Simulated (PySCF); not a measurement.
# CH₆N₂OSi₂: NMR shielding calculation

The run: NMR shielding calculation of CH₆N₂OSi₂, SMILES O=CN1[SiH2]N[SiH2]1. Method and program: GIAO PBE0/pcSseg-1 NMR shielding, non-relativistic, gas phase (PySCF 2.14.0).

The geometry comes from this level: GFN2-xTB, MD frame at 250 fs, 300 K. It belongs to a series of runs on one base structure; here: MD frame at 250 fs, 300 K. Figures and captions count atoms from 1; the log counts them from 0 in places.

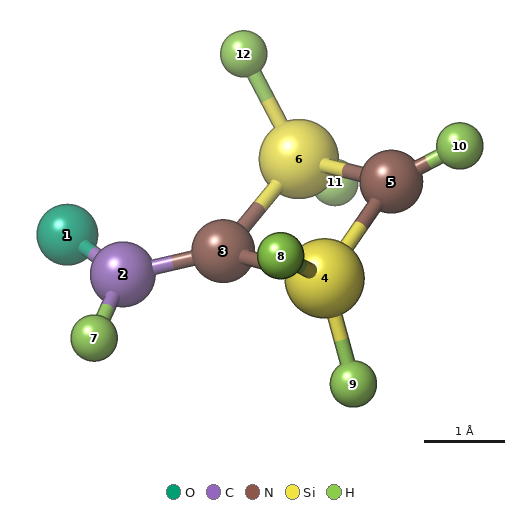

Fig. 1: The input geometry (ball-and-stick view, seen at a tilt; atoms are numbered from 1 in the order of the input). Bond lengths as drawn: C–H 1.15 Å, C–N 1.32 Å, C–O 1.21 Å, H–N 1.00 Å, H–Si 1.40 to 1.50 Å and N–Si 1.73 to 1.85 Å.

The input:
```
{"job": {"kind": "nmr", "xc": "PBE0", "basis": "pcSseg-1", "pop": false}, "charge": 0, "multiplicity": 1}
O      2.320700    -0.090600     0.822700
C      1.221900    -0.605200     0.877400
N      0.109200    -0.021200     0.485000
Si    -1.640700    -0.533000     0.190700
N     -1.699700     1.021000    -0.560200
Si    -0.069900     1.553800    -0.224800
H      1.023300    -1.661600     1.294000
H     -1.662900    -1.763900    -0.627500
H     -2.196500    -0.677400     1.465700
H     -2.432400     1.447800    -1.088100
H      0.018600     2.697900     0.588000
H      0.818600     1.617000    -1.436900
```

The first line tells a small driver script what to run in PySCF; the rest is the geometry in Å.

Hardware: 1 CPU thread, shared host.

Launched with:
```bash
OMP_NUM_THREADS=1 python <driver script> task.json out
```

Output:
```
coarse grid: 11264 points
cycle   1  E = -804.7516478541  dE =  9.835e-01  |g| = 9.106e-01  |ddm| = 3.292e+00
cycle   2  E = -804.0357812388  dE =  7.159e-01  |g| = 2.013e+00  |ddm| = 2.429e+00
cycle   3  E = -804.8908169046  dE = -8.550e-01  |g| = 3.536e-01  |ddm| = 2.019e+00
cycle   4  E = -804.9145472972  dE = -2.373e-02  |g| = 1.313e-01  |ddm| = 3.547e-01
cycle   5  E = -804.9179861598  dE = -3.439e-03  |g| = 1.898e-02  |ddm| = 1.108e-01
cycle   6  E = -804.9180574714  dE = -7.131e-05  |g| = 9.297e-03  |ddm| = 2.624e-02
cycle   7  E = -804.9180743301  dE = -1.686e-05  |g| = 2.939e-03  |ddm| = 8.300e-03
cycle   8  E = -804.9180761656  dE = -1.836e-06  |g| = 8.037e-04  |ddm| = 3.196e-03
final grid: 100488 points
cycle   9  E = -804.9570536880  dE =  1.679e-06  |g| = 1.130e-02  |ddm| = 1.454e-02
cycle  10  E = -804.9569730780  dE =  8.061e-05  |g| = 2.338e-02  |ddm| = 2.244e-02
cycle  11  E = -804.9570772451  dE = -1.042e-04  |g| = 1.327e-03  |ddm| = 1.575e-02
cycle  12  E = -804.9570775799  dE = -3.349e-07  |g| = 2.813e-04  |ddm| = 1.140e-03
cycle  13  E = -804.9570775956  dE = -1.572e-08  |g| = 7.148e-05  |ddm| = 2.999e-04
cycle  14  E = -804.9570775967  dE = -1.083e-09  |g| = 2.142e-05  |ddm| = 7.624e-05
cycle  15  E = -804.9570775968  dE = -9.777e-11  |g| = 5.588e-06  |ddm| = 2.196e-05
```

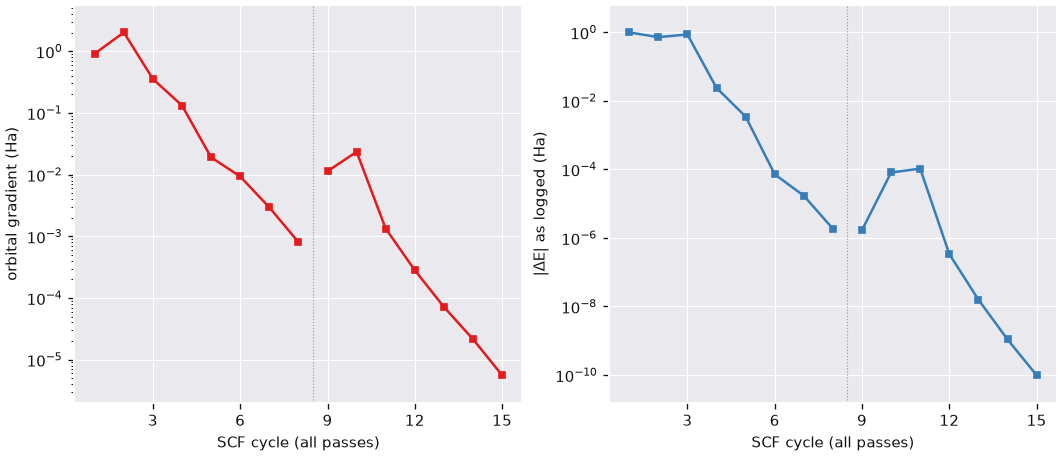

Fig. 2: Convergence of the self-consistent field: orbital gradient and size of the energy change against the SCF cycle. The dotted line marks the change from a coarse to the final integration grid. The first 8 cycles use a coarse grid, the final grid takes over at cycle 9, and the field converges after 15 cycles in all.

```
converged SCF energy = -804.9570775968

GIAO shielding tensors (ppm)
atom      isotropic    diamagn.    paramagn.     s11        s22        s33       span
  0 O     -120.483     400.408    -520.891   -383.978   -246.888    269.418    653.397
  1 C       21.027     245.723    -224.696    -71.490     41.408     93.164    164.654
  2 N      141.979     334.821    -192.842     59.586    134.468    231.883    172.297
  3 Si     364.894     880.591    -515.697    336.731    352.794    405.157     68.426
  4 N      256.927     324.329     -67.401    222.269    262.057    286.456     64.187
  5 Si     368.995     881.546    -512.551    344.365    351.586    411.034     66.669
  6 H       22.990      27.087      -4.097     18.925     22.472     27.574      8.648
  7 H       25.757      29.487      -3.729     23.027     23.127     31.118      8.090
  8 H       26.509      30.391      -3.882     23.588     23.721     32.217      8.629
  9 H       31.807      31.225       0.581     24.031     26.486     44.904     20.873
 10 H       26.603      30.430      -3.827     23.299     24.200     32.310      9.010
 11 H       25.453      29.811      -4.358     22.501     23.328     30.530      8.029
```

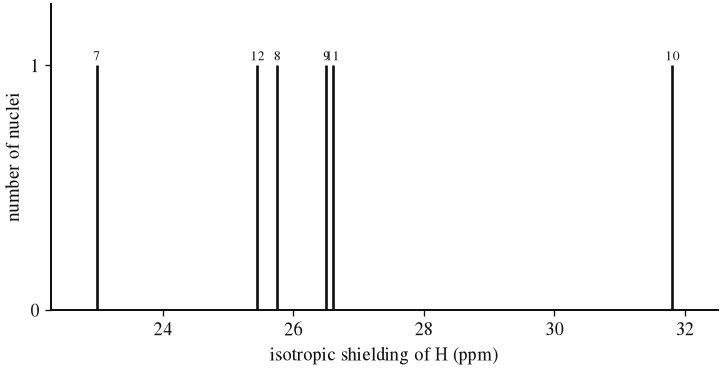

Fig. 3: Isotropic shieldings of the hydrogen nuclei in this fixed geometry, labelled by atom number; shielding grows to the right, so chemical shift grows to the left. The least shielded is H7 (23.0 ppm), the most shielded H10 (31.8 ppm).

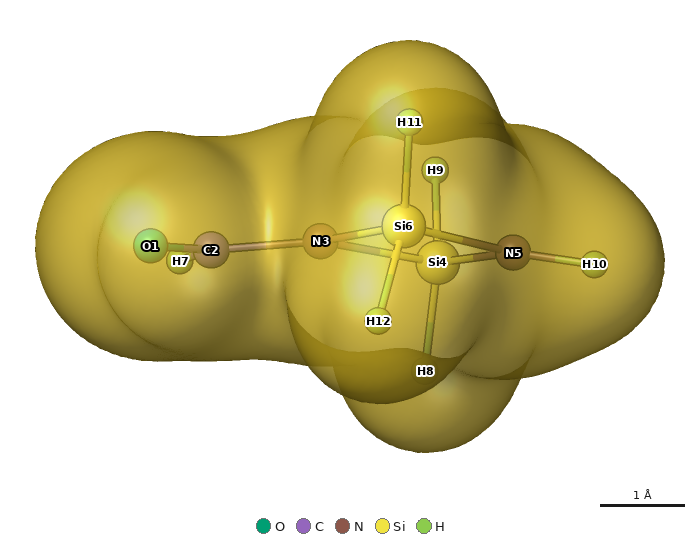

Fig. 4: Isosurface of the total electron density at 0.05 e/Å³ (yellow), seen from the side. At this value the surface is in one piece. On the grid the lowest density along these lines, outside the cores, is 2.8 e/Å³ (C–O, 1.21 Å), 2.4 e/Å³ (C–N, 1.32 Å), 0.9 e/Å³ (Si–N, 1.73 Å) and 2.3 e/Å³ (N–H, 1.00 Å).

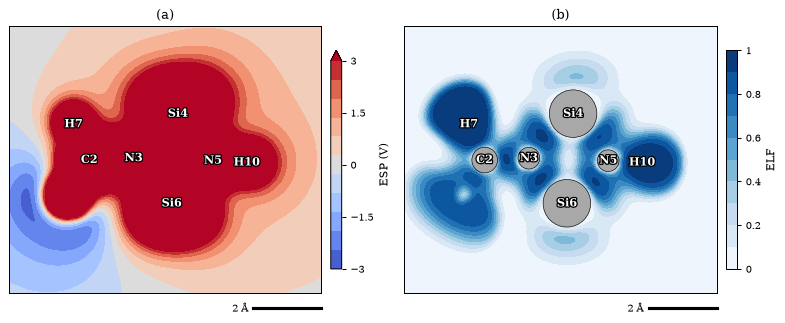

Fig. 5: (a) electrostatic potential; (b) ELF on the plane of atoms N3, Si4 and N5. Grey discs, where drawn, cover atomic cores. The section cuts through C, N, Si and H sites. C–N (1.32 Å): the ELF peaks at about 0.90 between the atoms, which marks localised, shared-pair bonding. N–H (1.00 Å): the ELF climbs to about 1 towards the hydrogen, as it does in any bond to H; a covalent bond by its length. C–H (1.15 Å): the ELF climbs to about 1 towards the hydrogen (a covalent bond by its length).

Results in brief:

```csv
quantity,value
outcome,converged
total energy,−804.957078 hartree
HOMO,−7.26 eV
LUMO,−0.98 eV
dipole moment,5.31 D
"isotropic shielding, O",−120.5 ppm
"isotropic shielding, C",21.0 ppm
"isotropic shielding, N",142.0 to 256.9 ppm
"isotropic shielding, Si",364.9 to 369.0 ppm
"isotropic shielding, H",23.0 to 31.8 ppm
wall time,50 s
peak memory,0.71 GiB
```

Hardware: one thread of Intel Xeon at 2.5 GHz. The machine was shared with other jobs.
